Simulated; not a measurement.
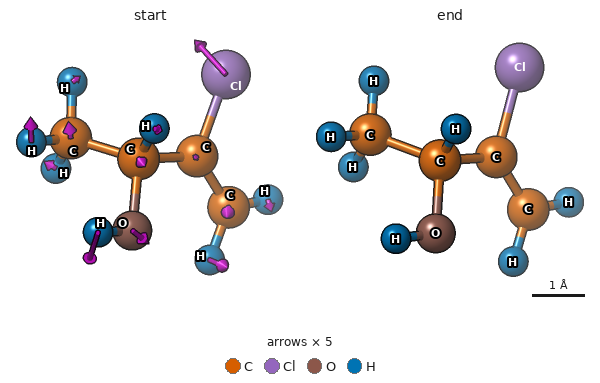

The structure of C4H7ClO before (left) and after (right) a relaxation, at one scale. The purple arrows give the displacements, magnified 5 times.

The picture is a ball-and-stick view, seen at a tilt.

The run prepares an end point of a later path (hydrogen shift) calculation, from a guessed geometry.

Method: RKS PBE/6-31G.

The input:
```yaml
crystal:
  periodic: [false, false, false]
  atoms:
    - { symbol: C, position_ang: [-0.0581, -2.1077, -0.1432] }
    - { symbol: C, position_ang: [0.1734, -0.9603, 0.5474] }
    - { symbol: Cl, position_ang: [1.1941, -1.0938, 1.9125] }
    - { symbol: C, position_ang: [-0.2973, 0.4379, 0.2892] }
    - { symbol: C, position_ang: [0.6821, 1.3537, -0.3163] }
    - { symbol: O, position_ang: [-1.4756, 0.3825, -0.6166] }
    - { symbol: H, position_ang: [0.3402, -3.0268, 0.1066] }
    - { symbol: H, position_ang: [-0.7358, -2.0051, -1.0165] }
    - { symbol: H, position_ang: [-0.7527, 0.8613, 1.2728] }
    - { symbol: H, position_ang: [0.2492, 2.3493, -0.4712] }
    - { symbol: H, position_ang: [1.034, 0.9839, -1.2402] }
    - { symbol: H, position_ang: [1.5554, 1.4984, 0.3875] }
    - { symbol: H, position_ang: [-1.8884, 1.292, -0.6972] }
basis:
  gaussian: { orbitals: "6-31G" }
hamiltonian:
  xc: pbe
relax:
  f_tol: 0.02
  max_steps: 50
```

Run as
```bash
dft run input.yaml --threads 1 --pin off --max-ram 2048MiB --backend cpu --events-out ev --progress --plain --runs-dir out
```

Q: Summarise the run.

A: The atom that moves furthest after the best rigid fit is H13 (0.25 Å). Largest moves by element: H 0.25 Å, Cl 0.22 Å, O 0.11 Å, C 0.10 Å. Among the contacts that change: C2–Cl3 1.710 → 1.844 Å, C4–C5 1.471 → 1.538 Å, C1–H7 1.032 → 1.091 Å, C4–H9 1.164 → 1.111 Å. Among the angles between lasting bonds that change: O6–C4–H9 102.6° → 109.9°, C1–C2–Cl3 116.2° → 120.5°, C2–C4–C5 116.3° → 112.9°. After 6 geometry steps the energy has fallen by 56.9 kJ/mol. Largest force component: 3.6 eV/Å at the start, 0.015 eV/Å at the end.

Timing: the PBE/6-31G relaxation behind this (13 atoms in its input) took 27 s of wall time on one thread of Intel Xeon Platinum 8488C (Sapphire Rapids), with a peak memory of 0.17 GiB. The host was shared, and the program was a development build.
